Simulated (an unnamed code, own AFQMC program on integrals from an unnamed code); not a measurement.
# AlC (doublet): quantum Monte Carlo beside coupled cluster at distance Al1–C2 = 6.619 Å, 6-31G, part 3 of 3

unnamed code, Gaussian basis, and an in-house AFQMC program on its integrals; all values are calculated; 6-31G, frozen cores.

### Step 20. Phaseless AFQMC, first-order trial on UHF (settings varied)

It reads the integrals that the CCSD(T) run on this determinant wrote.

Launch:

```bash
$ afqmc ham --method phaseless --trial mp1 --walkers 10 --populations 1 --least-time 40 --time-step 0.04 --steps-per-block 25 --equilibration-blocks 10 --max-blocks 60 --target-error 0.00128 --factor-cut 1e-05 --start spin_pure --seed 3255 --release-times 0.3,0.6,0.9,1.2 --release-step 0.02 --release-every 1 --taylor-order 4
```

The log of the run:

```text
orbitals 16  electrons 4 3  factors 63 of 265
reference energy -279.53217995 Eh
CCSD correlation -0.06620697 Eh in 16 cycles, weight of the determinant in the CISD state 0.9238
energy of the start -279.572550 Eh
 block  time / (1/Eh)  mean weight  energy / Eh
     1     1.000  0.9864  -279.588440
     2     2.000  1.0010  -279.595374
     3     3.000  1.0043  -279.633386
     4     4.000  1.0204  -279.634971
     5     5.000  1.0027  -279.615869
     6     6.000  0.9969  -279.606219
     7     7.000  1.0035  -279.598633
     8     8.000  0.9995  -279.594849
     9     9.000  0.9692  -279.592665
    10    10.000  0.9962  -279.596767
    11    11.000  1.0220  -279.625939
    12    12.000  1.0243  -279.597806
    13    13.000  1.0179  -279.588362
    14    14.000  0.9984  -279.611138
    15    15.000  0.9820  -279.602633
    16    16.000  1.0155  -279.596167
    17    17.000  1.0183  -279.587550
    18    18.000  0.9967  -279.593467
    19    19.000  0.9960  -279.600135
    20    20.000  1.0023  -279.591181
    21    21.000  0.9931  -279.590477
    22    22.000  1.0276  -279.593486
    23    23.000  0.9954  -279.604748
    24    24.000  0.9913  -279.597624
    25    25.000  1.0066  -279.599658
    26    26.000  1.0038  -279.585927
    27    27.000  0.9991  -279.590751
    28    28.000  0.9872  -279.584403
    29    29.000  0.9991  -279.588751
    30    30.000  1.0122  -279.594244
    31    31.000  1.0200  -279.601784
    32    32.000  1.0141  -279.602430
    33    33.000  0.9848  -279.599501
    34    34.000  0.9688  -279.608136
    35    35.000  0.9737  -279.596148
    36    36.000  1.0093  -279.600768
    37    37.000  1.0244  -279.594911
    38    38.000  1.0019  -279.582699
    39    39.000  0.9727  -279.600916
    40    40.000  1.0149  -279.595996
    41    41.000  0.9993  -279.581016
    42    42.000  1.0055  -279.583556
    43    43.000  0.9970  -279.590438
    44    44.000  1.0042  -279.610543
    45    45.000  1.0158  -279.593397
    46    46.000  1.0327  -279.600086
    47    47.000  0.9970  -279.638203
    48    48.000  0.9705  -279.601203
    49    49.000  0.9912  -279.596915
    50    50.000  1.0264  -279.622069
    51    51.000  1.0056  -279.603717
    52    52.000  1.0168  -279.603598
    53    53.000  0.9969  -279.626180
    54    54.000  0.9554  -279.591604
    55    55.000  1.0323  -279.591533
    56    56.000  0.9666  -279.593328
    57    57.000  1.0309  -279.590956
    58    58.000  1.0110  -279.591505
    59    59.000  0.9829  -279.599756
    60    60.000  1.0059  -279.608325
    61    61.000  0.9651  -279.608347
    62    62.000  0.9832  -279.599245
    63    63.000  0.9577  -279.596728
    64    64.000  0.9959  -279.588485
    65    65.000  0.9464  -279.589055
    66    66.000  0.9478  -279.593785
    67    67.000  0.9832  -279.609419
    68    68.000  1.0055  -279.584521
    69    69.000  1.0271  -279.592622
    70    70.000  1.0337  -279.596972
blocks merged  error / Eh  count
     1  0.001410  60
     2  0.001468  30
     4  0.001861  15
released: time / (1/Eh)  energy / Eh  error  mean overlap
  0.30  -279.597957  0.001473  0.9713
  0.60  -279.597054  0.001458  0.9720
  0.90  -279.598106  0.001463  0.9740
  1.20  -279.597848  0.001433  0.9991
energy -279.598084 +/- 0.001468 Eh
```

Energy -7608.2515 ± 0.0400 eV. The run doesn't count as converged. Caveats: constraint bias not in the error; error not settled.

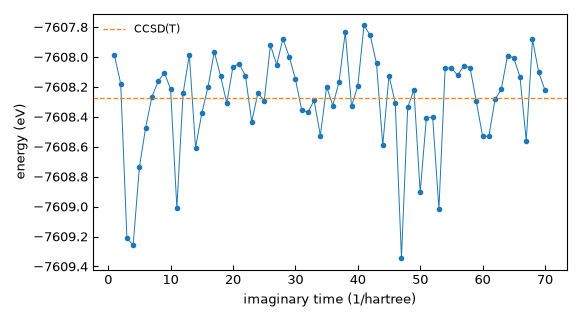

Block energies along the walk.

### Step 21. Phaseless AFQMC, CISD trial on UHF (settings varied)

It reads the integrals that the CCSD(T) run on this determinant wrote.

Launch:

```bash
$ afqmc ham --method phaseless --trial cisd --walkers 80 --populations 1 --least-time 40 --time-step 0.02 --steps-per-block 10 --equilibration-blocks 50 --max-blocks 100 --target-error 0.00128 --factor-cut 1e-05 --start determinant --seed 6886 --release-times 0.5,1,2 --release-step 0.1 --release-every 5 --taylor-order 6
```

The log of the run:

```text
orbitals 16  electrons 4 3  factors 63 of 265
reference energy -279.53217995 Eh
CCSD correlation -0.06620697 Eh in 16 cycles, weight of the determinant in the CISD state 0.9238
energy of the start -279.598391 Eh
 block  time / (1/Eh)  mean weight  energy / Eh
     1     0.200  1.0007  -279.598046
     2     0.400  1.0006  -279.597912
     3     0.600  1.0022  -279.597834
     4     0.800  0.9978  -279.597849
     5     1.000  1.0007  -279.597985
     6     1.200  1.0003  -279.597986
     7     1.400  0.9998  -279.598149
     8     1.600  1.0002  -279.597951
     9     1.800  0.9993  -279.598070
    10     2.000  0.9995  -279.598072
    13     2.600  1.0003  -279.598037
    16     3.200  1.0006  -279.597929
    19     3.800  0.9998  -279.598904
    22     4.400  1.0000  -279.598592
    25     5.000  0.9954  -279.598505
    28     5.600  1.0004  -279.598705
    31     6.200  1.0014  -279.598138
    34     6.800  1.0006  -279.598784
    37     7.400  0.9997  -279.597895
    40     8.000  0.9897  -279.598925
    43     8.600  0.9979  -279.598594
    46     9.200  0.9992  -279.599133
    49     9.800  0.9998  -279.599576
    52    10.400  1.0003  -279.599924
    55    11.000  1.0021  -279.599481
    58    11.600  0.9948  -279.598843
    61    12.200  1.0024  -279.597562
    64    12.800  1.0015  -279.598642
    67    13.400  1.0039  -279.599441
    70    14.000  0.9996  -279.598504
    73    14.600  0.9993  -279.599898
    76    15.200  1.0012  -279.597773
    79    15.800  1.0000  -279.597418
    82    16.400  1.0024  -279.598653
    85    17.000  1.0011  -279.598545
    88    17.600  1.0028  -279.599214
    91    18.200  1.0018  -279.598415
    94    18.800  1.0045  -279.598085
    97    19.400  1.0022  -279.598977
   100    20.000  1.0043  -279.598433
   103    20.600  1.0015  -279.598168
   106    21.200  1.0031  -279.599159
   109    21.800  1.0003  -279.598458
   112    22.400  0.9973  -279.598114
   115    23.000  1.0030  -279.598029
   118    23.600  1.0005  -279.599029
   121    24.200  0.9994  -279.599631
   124    24.800  1.0009  -279.600187
   127    25.400  0.9984  -279.599312
   130    26.000  0.9973  -279.599309
   133    26.600  0.9995  -279.600236
   136    27.200  1.0009  -279.600858
   139    27.800  0.9966  -279.599693
   142    28.400  1.0036  -279.598571
   145    29.000  1.0020  -279.598107
   148    29.600  1.0002  -279.599303
blocks merged  error / Eh  count
     1  0.000082  100
     2  0.000109  50
     4  0.000144  25
     8  0.000173  12
released: time / (1/Eh)  energy / Eh  error  mean overlap
  0.50  -279.598922  0.000166  0.9834
  1.00  -279.598972  0.000150  0.9838
  2.00  -279.598835  0.000145  0.9951
energy -279.598937 +/- 0.000144 Eh
```

Energy -7608.2747 ± 0.0039 eV. The run doesn't count as converged. Caveats: constraint bias not in the error; error not settled.

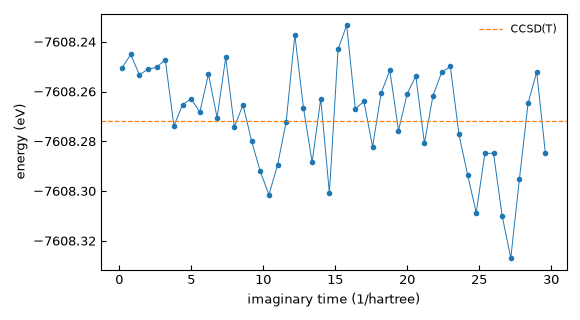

Block energies along the walk.

### Step 22. AFQMC on the ladder

The full CI on restricted orbitals is not used as the yardstick for these unrestricted rows.

On the UHF determinant, counted from CCSDT(Q) (a yardstick, not exact):

| level | energy (eV) | from CCSDT(Q) (kJ/mol) | statistical error (kJ/mol) |
| --- | --- | --- | --- |
| HF | -7606.4581 | +175.5 |  |
| MP2 | -7607.5555 | +69.6 |  |
| CCSD | -7608.2597 | +1.7 |  |
| CCSD(T) | -7608.2717 | +0.5 |  |
| CCSDT(Q) | -7608.2773 | 0.0 |  |
| Phaseless AFQMC, CISD trial, step 0.005, 4000 walkers | -7608.2700 | +0.7 | 0.1 |

The functionals' totals stand on their own zeros and serve differences with other points: PBE -7618.851 eV; r2SCAN -7622.646 eV; PBE0 -7619.734 eV; B3LYP -7624.893 eV; wB97M-V -7623.544 eV; B2PLYP -7619.739 eV.

### Step 23. What came out

The summary covers parts 1 to 3.

| quantity | value |
| --- | --- |
| CCSD(T) on UHF from CCSDT(Q) | +0.5 kJ/mol |
| Phaseless AFQMC, CISD trial on UHF from CCSDT(Q) | +0.7 ± 0.1 kJ/mol |

**Reading.** On UHF the phaseless walk with the CISD trial lies +0.7 kJ/mol from CCSDT(Q), 7 times its error bar. Error bars are statistical and leave out the constraint, the time step and what remains of the start.
